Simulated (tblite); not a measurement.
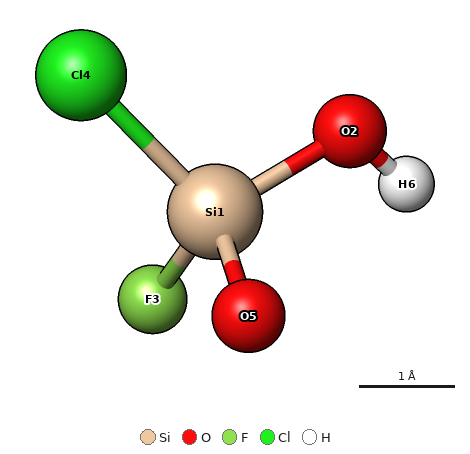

*The input geometry (ball-and-stick view, seen at a tilt; atoms are numbered from 1 in the order of the input).*

Bond lengths as drawn: Cl–Si 2.08 Å, F–Si 1.69 Å, H–O 0.96 Å and O–Si 1.73 Å.

## Geometry relaxation of SiHClO2F

System: SiHClO2F, multiplicity 2, SMILES [O][Si](O)(F)Cl.
Method: GFN2-xTB geometry optimisation, gas phase (tblite 0.8.0).

**The program's output**
```
step      E/eV     max force
  0    -536.36064    4.453
  1    -536.89654    2.750
  2    -536.73067    9.575
  3    -537.16367    1.141
  4    -537.19228    0.664
  5    -537.22103    0.965
  6    -537.24250    1.178
  7    -537.29870    0.615
  8    -537.30840    0.440
  9    -537.32169    0.593
 10    -537.32940    0.715
 11    -537.34404    0.717
 12    -537.35605    0.385
 13    -537.36367    0.292
 14    -537.36758    0.386
 15    -537.37025    0.262
 16    -537.37246    0.166
 17    -537.37368    0.079
 18    -537.37408    0.077
 19    -537.37452    0.087
 20    -537.37531    0.100
 21    -537.37616    0.087
 22    -537.37683    0.076
 23    -537.37729    0.070
 24    -537.37785    0.109
 25    -537.37899    0.141
 26    -537.38068    0.133
 27    -537.38217    0.152
 28    -537.38327    0.119
 29    -537.38442    0.115
 30    -537.38650    0.210
 31    -537.38794    0.564
 32    -537.39531    0.256
 33    -537.40594    0.409
 34    -537.41346    0.530
 35    -537.41501    0.184
 36    -537.42066    0.377
 37    -537.42449    0.557
 38    -537.43002    0.370
 39    -537.43529    0.400
 40    -537.44143    0.164
 41    -537.43582    0.778
 42    -537.44343    0.110
 43    -537.44415    0.062
 44    -537.44490    0.156
 45    -537.44543    0.065
 46    -537.44625    0.112
 47    -537.44700    0.124
 48    -537.44769    0.075
 49    -537.44815    0.070
 50    -537.44882    0.068
 51    -537.44918    0.076
 52    -537.44943    0.108
 53    -537.44981    0.122
 54    -537.45025    0.099
 55    -537.45051    0.056
 56    -537.45061    0.018
 57    -537.45063    0.003
```

**Trajectory as extended XYZ (Å, eV, eV/Å), 30 frames, from step=0 to step=57**
```
6
Properties=species:S:1:pos:R:3:forces:R:3 step=0 energy=-536.36064
Si   -0.3301   -0.0591    0.0280    0.9230  -1.9470   2.3620
O     1.2351    0.6807    0.0535   -2.5960  -1.3860  -0.3150
F    -0.4693   -1.1731   -1.2303    0.2900   1.5530   1.3910
Cl   -1.7166    1.4585   -0.3109    0.6650  -0.7620   0.2230
O    -0.6401   -0.9251    1.4882    0.6170   2.4010  -3.6990
H     1.9399    0.0420   -0.0536    0.1000   0.1390   0.0380
6
Properties=species:S:1:pos:R:3:forces:R:3 step=2 energy=-536.73067
Si   -0.2848   -0.1478    0.1187    2.0370   3.6380  -7.6150
O     1.1369    0.6020    0.0347    0.3900   0.2330  -0.3230
F    -0.4550   -1.0972   -1.1665    0.0240   0.2190  -0.3890
Cl   -1.6847    1.4222   -0.2993    0.1850  -0.1710   0.1030
O    -0.6184   -0.8211    1.3368   -2.6200  -4.1070   8.2430
H     1.9250    0.0658   -0.0495   -0.0160   0.1890  -0.0190
6
Properties=species:S:1:pos:R:3:forces:R:3 step=4 energy=-537.19228
Si   -0.2821   -0.1203    0.0717   -0.1500  -0.3720   0.5300
O     1.1512    0.6143    0.0320   -0.0130   0.0000  -0.3050
F    -0.4560   -1.1037   -1.1797    0.0580   0.1860  -0.2580
Cl   -1.6839    1.4215   -0.2983    0.3200  -0.3690   0.1860
O    -0.6386   -0.8524    1.3993   -0.2920   0.4120  -0.1580
H     1.9284    0.0646   -0.0502    0.0760   0.1430   0.0050
6
Properties=species:S:1:pos:R:3:forces:R:3 step=6 energy=-537.24250
Si   -0.2772   -0.1452    0.0907    0.2830   0.1750  -0.6080
O     1.1398    0.6047    0.0050    0.0990   0.1620  -0.2090
F    -0.4497   -1.0795   -1.1927    0.0060  -0.0350  -0.3150
Cl   -1.6557    1.3890   -0.2818    0.0690  -0.1230   0.1770
O    -0.6700   -0.8249    1.4030   -0.6290  -0.2420   0.9660
H     1.9319    0.0798   -0.0493    0.1730   0.0630  -0.0120
6
Properties=species:S:1:pos:R:3:forces:R:3 step=8 energy=-537.30840
Si   -0.2555   -0.1936    0.1089    0.2320  -0.0940  -0.2140
O     1.1311    0.5965   -0.0550    0.1050  -0.0170   0.0460
F    -0.4383   -1.0429   -1.2352   -0.0050  -0.2440  -0.0230
Cl   -1.6068    1.3276   -0.2393   -0.3200   0.2380   0.1850
O    -0.7607   -0.7766    1.4440   -0.2260   0.0590   0.0240
H     1.9492    0.1128   -0.0485    0.2140   0.0580  -0.0180
6
Properties=species:S:1:pos:R:3:forces:R:3 step=10 energy=-537.32940
Si   -0.2410   -0.2072    0.1000   -0.1650  -0.0910   0.2970
O     1.1430    0.5953   -0.0574   -0.0740  -0.1500   0.0490
F    -0.4376   -1.0605   -1.2431    0.0410  -0.1020   0.1220
Cl   -1.6268    1.3393   -0.2192   -0.0590  -0.0330   0.1960
O    -0.7865   -0.7645    1.4448    0.0840   0.3140  -0.6370
H     1.9678    0.1215   -0.0502    0.1740   0.0630  -0.0260
6
Properties=species:S:1:pos:R:3:forces:R:3 step=12 energy=-537.35605
Si   -0.2238   -0.2286    0.0876   -0.2000   0.1670   0.0870
O     1.1583    0.5763   -0.0625   -0.0940  -0.1430   0.0330
F    -0.4313   -1.0920   -1.2460    0.0630   0.0030   0.1310
Cl   -1.6576    1.3475   -0.1660    0.1670  -0.2250   0.1340
O    -0.8354   -0.7259    1.4173    0.0510   0.1600  -0.3460
H     2.0089    0.1466   -0.0555    0.0130   0.0390  -0.0380
6
Properties=species:S:1:pos:R:3:forces:R:3 step=14 energy=-537.36758
Si   -0.2223   -0.2327    0.0815    0.0260   0.2590  -0.2850
O     1.1625    0.5574   -0.0694   -0.0560   0.0390   0.0380
F    -0.4234   -1.1034   -1.2439    0.0370  -0.0510   0.0210
Cl   -1.6586    1.3330   -0.1280    0.1120  -0.1190   0.0580
O    -0.8684   -0.6960    1.3949   -0.1430  -0.0780   0.2070
H     2.0292    0.1656   -0.0602    0.0240  -0.0490  -0.0390
6
Properties=species:S:1:pos:R:3:forces:R:3 step=16 energy=-537.37246
Si   -0.2295   -0.2201    0.0750    0.0490   0.0560  -0.1380
O     1.1623    0.5549   -0.0681    0.0010   0.1130   0.0340
F    -0.4190   -1.1072   -1.2408    0.0270  -0.0640  -0.0120
Cl   -1.6484    1.3199   -0.1179   -0.0100   0.0260   0.0230
O    -0.8769   -0.6903    1.3904   -0.0850  -0.0590   0.1290
H     2.0304    0.1669   -0.0637    0.0180  -0.0720  -0.0360
6
Properties=species:S:1:pos:R:3:forces:R:3 step=18 energy=-537.37408
Si   -0.2324   -0.2117    0.0688    0.0230  -0.0380   0.0510
O     1.1650    0.5602   -0.0611   -0.0090   0.0460   0.0150
F    -0.4171   -1.1158   -1.2377    0.0440  -0.0060   0.0100
Cl   -1.6509    1.3229   -0.1163    0.0020   0.0120   0.0170
O    -0.8757   -0.6932    1.3879   -0.0070   0.0270  -0.0530
H     2.0301    0.1617   -0.0668   -0.0520  -0.0400  -0.0390
6
Properties=species:S:1:pos:R:3:forces:R:3 step=20 energy=-537.37531
Si   -0.2300   -0.2093    0.0655   -0.0150  -0.0280   0.0940
O     1.1671    0.5679   -0.0547   -0.0150  -0.0330   0.0060
F    -0.4098   -1.1249   -1.2345    0.0610   0.0370   0.0200
Cl   -1.6539    1.3262   -0.1091    0.0260  -0.0140   0.0030
O    -0.8809   -0.6911    1.3819    0.0180   0.0400  -0.0790
H     2.0265    0.1551   -0.0742   -0.0750  -0.0020  -0.0440
6
Properties=species:S:1:pos:R:3:forces:R:3 step=22 energy=-537.37683
Si   -0.2264   -0.2083    0.0666   -0.0420   0.0090   0.0360
O     1.1659    0.5777   -0.0486   -0.0090  -0.0750   0.0130
F    -0.3949   -1.1294   -1.2306    0.0630   0.0350   0.0040
Cl   -1.6508    1.3257   -0.1009   -0.0010   0.0090  -0.0170
O    -0.8893   -0.6870    1.3759   -0.0040  -0.0030   0.0160
H     2.0146    0.1454   -0.0874   -0.0080   0.0240  -0.0520
6
Properties=species:S:1:pos:R:3:forces:R:3 step=24 energy=-537.37785
Si   -0.2271   -0.2082    0.0710   -0.0270   0.0160  -0.0340
O     1.1628    0.5789   -0.0456    0.0030  -0.0290   0.0350
F    -0.3819   -1.1265   -1.2291    0.0380   0.0010  -0.0150
Cl   -1.6466    1.3246   -0.0994   -0.0390   0.0410  -0.0230
O    -0.8944   -0.6857    1.3765   -0.0400  -0.0390   0.0930
H     2.0062    0.1408   -0.0985    0.0650   0.0100  -0.0570
6
Properties=species:S:1:pos:R:3:forces:R:3 step=26 energy=-537.38068
Si   -0.2334   -0.2058    0.0811    0.0250  -0.0050  -0.0830
O     1.1584    0.5770   -0.0270    0.0960   0.0060   0.0860
F    -0.3362   -1.1257   -1.2236   -0.0460  -0.0250  -0.0080
Cl   -1.6464    1.3315   -0.0922   -0.0550   0.0360  -0.0360
O    -0.9150   -0.6825    1.3786   -0.0660  -0.0520   0.1030
H     1.9915    0.1294   -0.1419    0.0460   0.0380  -0.0620
6
Properties=species:S:1:pos:R:3:forces:R:3 step=28 energy=-537.38327
Si   -0.2385   -0.2035    0.0853    0.0580  -0.0150   0.0210
O     1.1627    0.5685   -0.0035    0.0410   0.0170   0.1110
F    -0.3011   -1.1319   -1.2175   -0.1020   0.0020   0.0110
Cl   -1.6568    1.3436   -0.0846    0.0230  -0.0490  -0.0440
O    -0.9356   -0.6792    1.3776   -0.0210   0.0070  -0.0350
H     1.9883    0.1265   -0.1824    0.0000   0.0380  -0.0640
6
Properties=species:S:1:pos:R:3:forces:R:3 step=30 energy=-537.38650
Si   -0.2367   -0.2021    0.0860    0.0090  -0.0320   0.1990
O     1.1747    0.5579    0.0277   -0.0720  -0.0030   0.0910
F    -0.2916   -1.1399   -1.2108   -0.0800   0.0570   0.0110
Cl   -1.6690    1.3514   -0.0842    0.1160  -0.1310  -0.0450
O    -0.9515   -0.6772    1.3725    0.0530   0.0870  -0.1840
H     1.9932    0.1339   -0.2163   -0.0260   0.0220  -0.0720
6
Properties=species:S:1:pos:R:3:forces:R:3 step=32 energy=-537.39531
Si   -0.2296   -0.2058    0.0981   -0.0460  -0.0370   0.2300
O     1.1905    0.5396    0.0762    0.0060  -0.0940   0.0170
F    -0.2959   -1.1349   -1.2048   -0.0180   0.0900   0.0150
Cl   -1.6737    1.3495   -0.1008    0.1540  -0.1570  -0.0270
O    -0.9691   -0.6775    1.3714    0.0800   0.1240  -0.2100
H     1.9968    0.1530   -0.2651   -0.1760   0.0740  -0.0260
6
Properties=species:S:1:pos:R:3:forces:R:3 step=34 energy=-537.41346
Si   -0.2139   -0.2247    0.1416   -0.0250  -0.0070  -0.0910
O     1.2152    0.4964    0.1533    0.3600  -0.2340  -0.1500
F    -0.3176   -1.0898   -1.2041    0.0920   0.0070   0.0650
Cl   -1.6485    1.3150   -0.1517   -0.0070   0.0310   0.0160
O    -1.0008   -0.6757    1.3863    0.0490   0.0400  -0.0220
H     1.9846    0.2029   -0.3504   -0.4700   0.1630   0.1820
6
Properties=species:S:1:pos:R:3:forces:R:3 step=36 energy=-537.42066
Si   -0.2157   -0.2219    0.1501    0.0880   0.0500  -0.1110
O     1.2177    0.4899    0.1694    0.3060  -0.1960  -0.1010
F    -0.2862   -1.0821   -1.1962    0.0330  -0.0920  -0.0540
Cl   -1.6383    1.3123   -0.1538   -0.0820   0.0970  -0.0030
O    -1.0104   -0.6725    1.3862   -0.0420  -0.0200   0.1180
H     1.9519    0.1983   -0.3807   -0.3030   0.1620   0.1510
6
Properties=species:S:1:pos:R:3:forces:R:3 step=38 energy=-537.43002
Si   -0.2127   -0.2188    0.1523   -0.0490  -0.0160   0.0510
O     1.2357    0.4593    0.1995    0.2610  -0.1520  -0.1540
F    -0.2505   -1.0923   -1.1881   -0.0210  -0.0300  -0.0440
Cl   -1.6523    1.3265   -0.1478    0.0360  -0.0130  -0.0190
O    -1.0315   -0.6615    1.3790    0.0430   0.0450  -0.0250
H     1.9304    0.2109   -0.4200   -0.2700   0.1650   0.1910
6
Properties=species:S:1:pos:R:3:forces:R:3 step=40 energy=-537.44143
Si   -0.2039   -0.2266    0.1641   -0.0910  -0.0690   0.0170
O     1.2688    0.3913    0.2425   -0.1050   0.0000   0.1270
F    -0.2577   -1.0819   -1.1895   -0.0050  -0.0030   0.0010
Cl   -1.6523    1.3198   -0.1724    0.0850  -0.0130  -0.0050
O    -1.0463   -0.6460    1.3821    0.0720   0.0460  -0.0440
H     1.9104    0.2674   -0.4519    0.0440   0.0390  -0.0950
6
Properties=species:S:1:pos:R:3:forces:R:3 step=42 energy=-537.44343
Si   -0.2039   -0.2291    0.1695    0.0180  -0.0270  -0.0770
O     1.2737    0.3763    0.2542   -0.0760  -0.0040   0.0800
F    -0.2637   -1.0728   -1.1901    0.0020  -0.0400  -0.0250
Cl   -1.6450    1.3145   -0.1867    0.0560   0.0200   0.0090
O    -1.0431   -0.6460    1.3870   -0.0220   0.0060   0.0700
H     1.9011    0.2811   -0.4589    0.0230   0.0460  -0.0560
6
Properties=species:S:1:pos:R:3:forces:R:3 step=44 energy=-537.44490
Si   -0.2015   -0.2366    0.1733   -0.0130  -0.0310   0.0020
O     1.2857    0.3430    0.2730    0.0270   0.0000  -0.1070
F    -0.2649   -1.0685   -1.1932    0.0000  -0.0560  -0.0150
Cl   -1.6373    1.3098   -0.1965    0.0490   0.0460   0.0080
O    -1.0511   -0.6354    1.3913    0.0300  -0.0020  -0.0060
H     1.8882    0.3117   -0.4730   -0.0930   0.0430   0.1170
6
Properties=species:S:1:pos:R:3:forces:R:3 step=46 energy=-537.44625
Si   -0.2029   -0.2400    0.1693   -0.0290  -0.0340  -0.0020
O     1.2832    0.3387    0.2719   -0.0820   0.0220   0.0730
F    -0.2672   -1.0743   -1.1960   -0.0060  -0.0410   0.0030
Cl   -1.6333    1.3137   -0.1957    0.0520   0.0330   0.0050
O    -1.0472   -0.6334    1.3925    0.0110  -0.0110  -0.0080
H     1.8864    0.3193   -0.4670    0.0530   0.0310  -0.0710
6
Properties=species:S:1:pos:R:3:forces:R:3 step=48 energy=-537.44769
Si   -0.2060   -0.2514    0.1629   -0.0100  -0.0100   0.0100
O     1.2815    0.3189    0.2795   -0.0400   0.0310   0.0300
F    -0.2748   -1.0863   -1.2018   -0.0080  -0.0200   0.0340
Cl   -1.6180    1.3203   -0.1982    0.0420   0.0250  -0.0020
O    -1.0434   -0.6272    1.3958   -0.0270  -0.0450  -0.0120
H     1.8797    0.3497   -0.4632    0.0430   0.0180  -0.0600
6
Properties=species:S:1:pos:R:3:forces:R:3 step=50 energy=-537.44882
Si   -0.2095   -0.2572    0.1588    0.0140   0.0150   0.0210
O     1.2713    0.3302    0.2765    0.0110   0.0040  -0.0170
F    -0.2762   -1.0996   -1.2011   -0.0050  -0.0050   0.0410
Cl   -1.6029    1.3287   -0.1937    0.0120   0.0210  -0.0110
O    -1.0419   -0.6322    1.3951   -0.0440  -0.0510  -0.0100
H     1.8782    0.3541   -0.4607    0.0110   0.0160  -0.0250
6
Properties=species:S:1:pos:R:3:forces:R:3 step=52 energy=-537.44943
Si   -0.2096   -0.2568    0.1612    0.0070   0.0150   0.0270
O     1.2675    0.3426    0.2732    0.0650  -0.0160  -0.0850
F    -0.2720   -1.1037   -1.1960   -0.0030  -0.0010   0.0320
Cl   -1.5979    1.3334   -0.1913    0.0030   0.0110  -0.0090
O    -1.0459   -0.6397    1.3928   -0.0240  -0.0290  -0.0180
H     1.8770    0.3481   -0.4650   -0.0470   0.0200   0.0530
6
Properties=species:S:1:pos:R:3:forces:R:3 step=54 energy=-537.45025
Si   -0.2077   -0.2578    0.1673   -0.0110   0.0000   0.0160
O     1.2712    0.3388    0.2739    0.0570  -0.0130  -0.0800
F    -0.2703   -1.1085   -1.1874   -0.0020  -0.0020   0.0080
Cl   -1.5888    1.3397   -0.1947    0.0050  -0.0010  -0.0010
O    -1.0555   -0.6471    1.3891    0.0090   0.0040  -0.0190
H     1.8701    0.3589   -0.4734   -0.0580   0.0120   0.0760
6
Properties=species:S:1:pos:R:3:forces:R:3 step=56 energy=-537.45061
Si   -0.2074   -0.2614    0.1680   -0.0020  -0.0010  -0.0010
O     1.2742    0.3273    0.2761    0.0100  -0.0010  -0.0120
F    -0.2745   -1.1142   -1.1849    0.0000  -0.0010  -0.0020
Cl   -1.5794    1.3433   -0.1979    0.0010  -0.0010   0.0000
O    -1.0587   -0.6478    1.3878    0.0020   0.0030   0.0000
H     1.8649    0.3766   -0.4741   -0.0110   0.0010   0.0140
6
Properties=species:S:1:pos:R:3:forces:R:3 step=57 energy=-537.45063
Si   -0.2075   -0.2622    0.1676    0.0000   0.0000  -0.0010
O     1.2746    0.3249    0.2767    0.0020   0.0000  -0.0020
F    -0.2754   -1.1148   -1.1854    0.0000   0.0000  -0.0010
Cl   -1.5783    1.3434   -0.1984    0.0000   0.0000   0.0000
O    -1.0584   -0.6470    1.3881    0.0000   0.0000   0.0010
H     1.8641    0.3795   -0.4736   -0.0020   0.0000   0.0030
```

This output came from the following input.

**Input file**
```
{"job": {"kind": "relax", "xc": "GFN2-xTB", "basis": "xTB"}, "charge": 0, "multiplicity": 2}
Si    -0.330067    -0.059074     0.027999
O      1.235069     0.680720     0.053499
F     -0.469279    -1.173127    -1.230299
Cl    -1.716565     1.458525    -0.310892
O     -0.640060    -0.925112     1.488158
H      1.939932     0.042037    -0.053553
```

The first line tells a small driver script what to run in tblite; the rest is the geometry in Å.

Launch command:
```bash
OMP_NUM_THREADS=1 python <driver script> task.json out
```

**Key numbers**

- outcome: converged
- total energy: −537.4506 eV
- hardware: 1 CPU thread, shared host
- wall time: 1.4 s
- peak memory: 0.18 GiB

Hardware used: one thread of Arm Neoverse N1. The machine was shared with other jobs.
